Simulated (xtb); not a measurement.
**[CH9N2Si2]− (SMILES C[SiH2][N-][SiH2]N): GFN0-xTB**

Aim: the energy change on altering one bond length of [CH9N2Si2]− at GFN0-xTB, from 2 runs. 

The calculation is run with xtb 6.7.1.

1 further run of the same task is left out (set aside as unsound or not needed).

**1. The system as given**

The species is [CH9N2Si2]− (14 atoms), meant as a singlet with charge -1. SMILES: `C[SiH2][N-][SiH2]N`. The coordinates come from a GFN2-xTB relaxation. This is one conformer, not always the lowest.

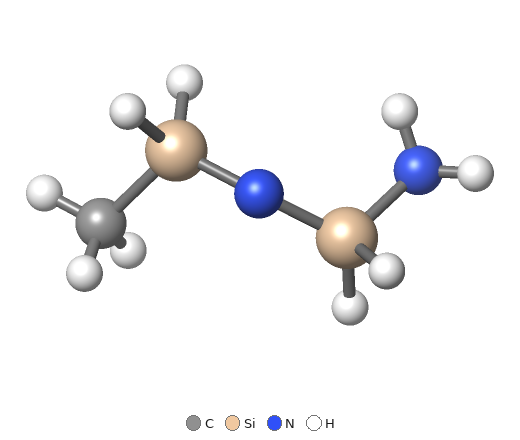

The structure, seen from a chosen angle (carbon grey, silicon light orange, nitrogen blue, hydrogen white).

**2. Energy and forces at GFN0-xTB**

mol.xyz

```xyz
14

C     -1.55145     1.22327     1.57768
Si     0.26866     0.83420     1.12208
N      0.53936    -0.64207     0.40559
Si     0.29034    -1.43989    -1.03828
N      1.23725    -0.80445    -2.40019
H     -2.16141     1.32880     0.68332
H     -1.65270     2.14011     2.15772
H     -1.97801     0.41366     2.16528
H      1.00201     0.87081     2.42435
H      0.70471     2.10610     0.44435
H      0.70301    -2.86891    -0.85047
H     -1.05586    -1.52041    -1.68400
H      1.73530    -1.51096    -2.92499
H      1.91879    -0.13026    -2.08242
```

Command:

```sh
$ xtb --grad --chrg -1 --uhf 0 --gfn 0 -- mol.xyz | tee run.log
```

The program printed:

```text
* xtb version 6.7.1
   ID    Z sym.   atoms
    1    6 C      1
    2   14 Si     2, 4
    3    7 N      3, 5
    4    1 H      6-14

           -------------------------------------------------
          |                Calculation Setup                |
           -------------------------------------------------

          program call               : xtb --grad --chrg -1 --uhf 0 --gfn 0 -- mol.xyz
          coordinate file            : mol.xyz
          omp threads                :                     1

           -------------------------------------------------
          |                 G F N 0 - x T B                 |
           -------------------------------------------------

      * Hamiltonian:
        H0-scaling (s, p, d)           2.000000    2.486800    2.270000
        zeta-weighting                 1.000000
      * Dispersion:
        s8                             2.850000
        a1                             0.800000
        a2                             4.600000
        s9                             0.000000
      * Repulsion:
        kExp                           1.500000
        rExp                           1.000000
      * Coulomb:
        alpha                          0.000000
        third order                    atomic
        anisotropic                    false
      * Polar bond correction:
        rad-shift                      0.053700
        strength                      -0.012900
        en-exp                         3.484700
        en-scale                       0.509700

          ...................................................
          :                      SETUP                      :
          :.................................................:
          :  # basis functions                  50          :
          :  # atomic orbitals                  48          :
          :  # shells                           30          :
          :  # electrons                        32          :
          :  electronic temp.          300.0000000     K    :
          :  accuracy                    1.0000000          :
          :  -> integral cutoff          0.2500000E+02      :
          :  -> integral neglect         0.1000000E-07      :
          ...................................................
  Checking positiv definite overlap ...  done.

         #    Occupation            Energy/Eh            Energy/eV
      -------------------------------------------------------------
         1        2.0000           -0.6830863             -18.5877
       ...           ...                  ...                  ...
        10        2.0000           -0.4832262             -13.1493
        11        2.0000           -0.4757415             -12.9456
        12        2.0000           -0.4719022             -12.8411
        13        2.0000           -0.4615096             -12.5583
        14        2.0000           -0.4575321             -12.4501
        15        2.0000           -0.4471091             -12.1665
        16        2.0000           -0.4360624             -11.8659 (HOMO)
        17                         -0.2258576              -6.1459 (LUMO)
        18                         -0.2230759              -6.0702
        19                         -0.2077436              -5.6530
        20                         -0.2041676              -5.5557
        21                         -0.1919273              -5.2226
       ...                                ...                  ...
        48                          1.2007094              32.6730
      -------------------------------------------------------------
                  HL-Gap            0.2102049 Eh            5.7200 eV
             Fermi-level            0.0000000 Eh            0.0000 eV

 EHT (total)                   0 d,  0 h,  0 min,  0.003 sec
 EHT setup                      ...        0 min,  0.000 sec (  1.607%)
 Coordination number            ...        0 min,  0.000 sec (  0.677%)
 EEQ model density              ...        0 min,  0.000 sec (  1.085%)
 D4 Dispersion                  ...        0 min,  0.000 sec (  3.188%)
 Integral evaluation            ...        0 min,  0.001 sec ( 28.633%)
 Cholesky factorization         ...        0 min,  0.000 sec (  1.304%)
 Zeroth order Hamiltonian       ...        0 min,  0.000 sec ( 13.557%)
 Gradient calculation           ...        0 min,  0.002 sec ( 47.679%)

         :::::::::::::::::::::::::::::::::::::::::::::::::::::
         ::                     SUMMARY                     ::
         :::::::::::::::::::::::::::::::::::::::::::::::::::::
         :: total energy             -18.152832109707 Eh    ::
         :: gradient norm              0.073423426560 Eh/a0 ::
         :: HOMO-LUMO gap              5.719965953699 eV    ::
         ::.................................................::
         :: H0 energy                -16.927951065537 Eh    ::
         :: repulsion energy           0.205515819513 Eh    ::
         :: electrostat energy        -1.425810191458 Eh    ::
         :: -> Gsolv                   0.000000000000 Eh    ::
         ::    -> Gsasa                0.000000000000 Eh    ::
         ::    -> Gshift               0.000000000000 Eh    ::
         :: dispersion energy         -0.004586672225 Eh    ::
         :: short-range corr.         -0.000000000000 Eh    ::
         :: add. restraining           0.000000000000 Eh    ::
         :: total charge              -1.000000000000 e     ::
         :::::::::::::::::::::::::::::::::::::::::::::::::::::

           -------------------------------------------------
          |                Property Printout                |
           -------------------------------------------------

    * Orbital Energies and Occupations

         #    Occupation            Energy/Eh            Energy/eV
      -------------------------------------------------------------
         1        2.0000           -0.6830863             -18.5877
       ...           ...                  ...                  ...
         4        2.0000           -0.5884611             -16.0128
         5        2.0000           -0.5616769             -15.2840
         6        2.0000           -0.5573949             -15.1675
         7        2.0000           -0.5264141             -14.3245
         8        2.0000           -0.5262826             -14.3209
         9        2.0000           -0.5009004             -13.6302
        10        2.0000           -0.4832262             -13.1493
        11        2.0000           -0.4757415             -12.9456
        12        2.0000           -0.4719022             -12.8411
        13        2.0000           -0.4615096             -12.5583
        14        2.0000           -0.4575321             -12.4501
        15        2.0000           -0.4471091             -12.1665
        16        2.0000           -0.4360624             -11.8659 (HOMO)
        17                         -0.2258576              -6.1459 (LUMO)
        18                         -0.2230759              -6.0702
        19                         -0.2077436              -5.6530
        20                         -0.2041676              -5.5557
        21                         -0.1919273              -5.2226
        22                         -0.1798119              -4.8929
        23                         -0.1571397              -4.2760
        24                         -0.1464581              -3.9853
        25                         -0.1166664              -3.1747
        26                         -0.1052376              -2.8637
        27                         -0.0979315              -2.6649
       ...                                ...                  ...
        48                          1.2007094              32.6730
      -------------------------------------------------------------
                  HL-Gap            0.2102049 Eh            5.7200 eV
             Fermi-level            0.0000000 Eh            0.0000 eV

     #   Z          covCN         q      C6AA      α(0)
     1   6          3.646    -0.663    42.285     9.446
     2  14          3.586     0.744   130.263    21.170
     3   7          1.643    -1.081    59.455    11.409
     4  14          3.536     0.872   127.105    20.980
     5   7          2.538    -1.348    72.746    12.767
     6   1          0.925     0.123     1.591     1.972
     7   1          0.925     0.087     1.908     2.160
     8   1          0.925     0.124     1.581     1.966
     9   1          0.908    -0.151     7.764     4.359
    10   1          0.904    -0.162     8.356     4.522
    11   1          0.906    -0.146     7.518     4.289
    12   1          0.908    -0.134     6.940     4.121
    13   1          0.861     0.342     0.600     1.213
    14   1          0.861     0.394     0.491     1.097

 Mol. C6AA /au·bohr⁶  :       3781.032071
 Mol. C8AA /au·bohr⁸  :     128107.079930
 Mol. α(0) /au        :        101.473565

Wiberg/Mayer (AO) data.
largest (>0.10) Wiberg bond orders for each atom

 ---------------------------------------------------------------------------
     #   Z sym  total        # sym  WBO       # sym  WBO       # sym  WBO
 ---------------------------------------------------------------------------
     1   6      3.878 --     2      0.964     7      0.961     6      0.957
                             8      0.956
     2  14      4.123 --     3      1.235     1      0.964    10      0.885
                             9      0.884
     3   7      2.508 --     2      1.235     4      1.205
     4  14      4.045 --     3      1.205     5      0.963    12      0.889
                            11      0.886
     5   7      2.919 --     4      0.963    13      0.960    14      0.960
     6   1      0.984 --     1      0.957
     7   1      0.982 --     1      0.961
     8   1      0.984 --     1      0.956
     9   1      0.907 --     2      0.884
    10   1      0.908 --     2      0.885
    11   1      0.906 --     4      0.886
    12   1      0.909 --     4      0.889
    13   1      0.974 --     5      0.960
    14   1      0.979 --     5      0.960
 ---------------------------------------------------------------------------

Topologies differ in total number of bonds
Writing topology from bond orders to xtbtopo.mol

 dipole moment from electron density (au)
     X       Y       Z
  -0.7418   1.0521  -0.5879  total (Debye):    3.597

           -------------------------------------------------
          | TOTAL ENERGY              -18.152832109707 Eh   |
          | GRADIENT NORM               0.073423426560 Eh/α |
          | HOMO-LUMO GAP               5.719965953699 eV   |
           -------------------------------------------------

------------------------------------------------------------------------
------------------------------------------------------------------------
 total:
 * wall-time:     0 d,  0 h,  0 min,  0.012 sec
 *  cpu-time:     0 d,  0 h,  0 min,  0.012 sec
 * ratio c/w:     1.000 speedup
 SCF:
 * wall-time:     0 d,  0 h,  0 min,  0.004 sec
 *  cpu-time:     0 d,  0 h,  0 min,  0.004 sec
 * ratio c/w:     1.000 speedup
```

Standard error:

```text
normal termination of xtb
```

Wall time 0.022 s (1 thread of Arm Neoverse V1, shared host).

(Continued in part 2 of 2.)
